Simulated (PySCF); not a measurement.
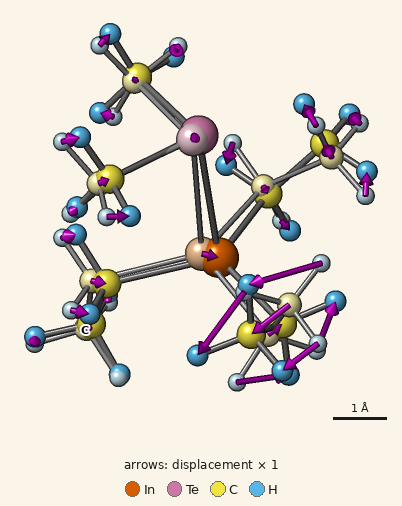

A relaxation of C$_{8}$H$_{21}$InTe. The starting structure is drawn faded, the final one solid; purple arrows show the displacements, at their true length. The two geometries are superimposed by the best rigid fit.

The picture is a ball-and-stick view, seen face on.

The start comes from GFN2-xTB. Its atoms were then displaced at random by about 0.03 Å.

Level of theory: PySCF 2.14.0, density-fitted response routines, PBE0-D3(BJ)/def2-SVP geometry optimisation, gas phase. 

> What happened in the run?

An H atom moves most after the best rigid fit: 1.66 Å. By element the largest moves are H 1.66 Å, C 0.93 Å, In 0.33 Å, Te 0.22 Å. Among the contacts that change: C–In 2.396 → 2.198 Å, C–H 1.009 → 1.104 Å, C–H 1.170 → 1.098 Å, C–C 1.593 → 1.523 Å. Bond angles that change, for instance: In–Te–C 84.2° → 92.5°, H–C–H 119.3° → 111.1°, C–C–H 106.3° → 112.9°. Among other motions, groups turn about C–In by about 55°. The energy falls by 1.305 eV in 29 geometry steps.

Run time: the PBE0-D3(BJ)/def2-SVP geometry optimisation behind this (31 atoms in its input) needed 9.5 min of wall time on 2 threads of AMD EPYC 9R45, with a peak memory of 1.9 GiB. The host was shared with other jobs, which can slow a run.
